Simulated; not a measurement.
**C3H9BO (SMILES BCCOC): density, localisation and related maps**

The calculation's input:

```
crystal:
  periodic: [false, false, false]
  atoms:
    - {symbol: B, position_ang: [-1.060014, 2.010078, 1.104138]}
    - {symbol: C, position_ang: [-1.071600, 0.751432, 0.200212]}
    - {symbol: C, position_ang: [0.223094, -0.009490, 0.062035]}
    - {symbol: O, position_ang: [0.029524, -1.118468, -0.778735]}
    - {symbol: C, position_ang: [1.197562, -1.869406, -0.950153]}
    - {symbol: H, position_ang: [-0.075073, 2.367911, 1.688369]}
    - {symbol: H, position_ang: [-2.062527, 2.652167, 1.233696]}
    - {symbol: H, position_ang: [-1.863141, 0.082810, 0.573283]}
    - {symbol: H, position_ang: [-1.445225, 1.046202, -0.792131]}
    - {symbol: H, position_ang: [1.008448, 0.643303, -0.351706]}
    - {symbol: H, position_ang: [0.577648, -0.343874, 1.050215]}
    - {symbol: H, position_ang: [1.999636, -1.271308, -1.406005]}
    - {symbol: H, position_ang: [1.567143, -2.266405, 0.006216]}
    - {symbol: H, position_ang: [0.961526, -2.704150, -1.610634]}
basis:
  gaussian: {orbitals: def2-TZVPP}
hamiltonian: {xc: pbe0, dispersion: d4}
output: {orbitals: {seedname: orbitals}}
```

Run with:

```sh
dft run in.yaml --threads 4 --pin off --events-out ev --progress --plain --max-ram 10444MiB
```

Geometry: PBE0-D4/def2-TZVP.

All numbers below come from RKS PBE0-D4/def2-TZVPP.

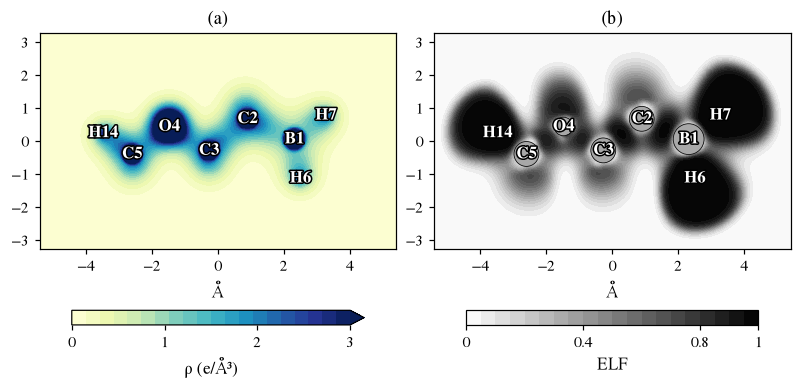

Figure 1. (a) electron density; (b) electron localisation function on the plane of atoms O4, C5 and H14. Grey discs cover the atomic cores in the ELF map.

Interpret the plot.

Answer.
- The plane passes through B, C, O and H nuclei.
- C–O (1.40 Å): ρ is about 2.1 e/Å³ halfway, with its minimum of 1.8 e/Å³ about 0.5 Å from C; the ELF peaks at about 0.90 between the atoms; a shared but strongly polarised pair.
- C–C (1.51 Å): ρ is about 1.7 e/Å³ halfway; the ELF peaks at about 0.95 between the atoms: a shared electron pair.
- C–B (1.55 Å): ρ at the midpoint is about 1.5 e/Å³; the ELF peaks at about 1 between the atoms; localised, covalent bonding.
- C–H (1.09 Å): the density is about 2.1 e/Å³ at the midpoint; the ELF climbs to about 1 towards the hydrogen, as it does in any bond to H; a covalent bond by its length.
- B–H (1.20 Å): ρ is about 1.3 e/Å³ halfway; the ELF climbs to about 1 towards the hydrogen; an ordinary covalent bond to hydrogen.
- The ELF also peaks beside O4, away from the bonds: lone-pair regions.

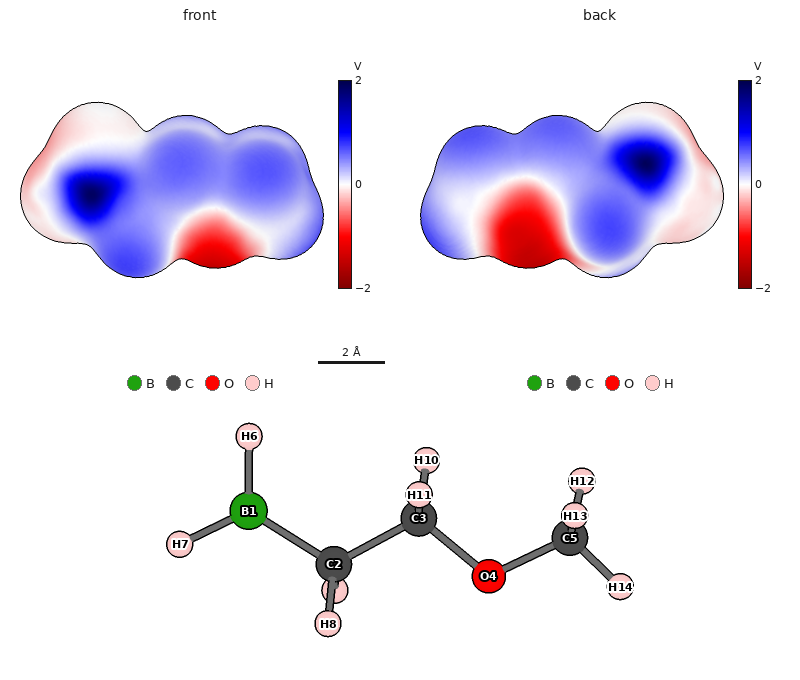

Figure 2. The molecular electrostatic potential painted on the density surface at 0.002 e/bohr³, seen from the front and from behind; the colour scale runs from red (negative) to blue (positive). The bare structure is drawn below in the same view.

Where is the surface potential most negative and most positive?

Answer. The most negative region (about −1.4 V, or −32 kcal/mol for a unit charge) lies over O4, the most positive (about +1.7 V, or +39 kcal/mol for a unit charge) over B1. O4 is a likely acceptor of a hydrogen bond.

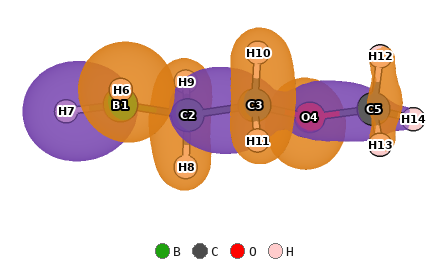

Figure 3. The HOMO−1 at ±0.1 Å⁻³ᐟ² (orange and purple are the two phases), seen from one side.

Where does this orbital lie, and at what energy?

Answer. Its weight (Hirshfeld) is mainly on O4 (about 20 %), B1 (about 15 %), C3 (about 15 %), C2 (about 10 %), H7 (about 10 %) and H6 (about 10 %). Its energy is −8.97 eV.

The PBE0-D4/def2-TZVPP single point behind this (14 atoms in its input) took 2.3 s on 4 threads of Intel Xeon at 2.6 GHz. The host was shared, and the program was a development build.
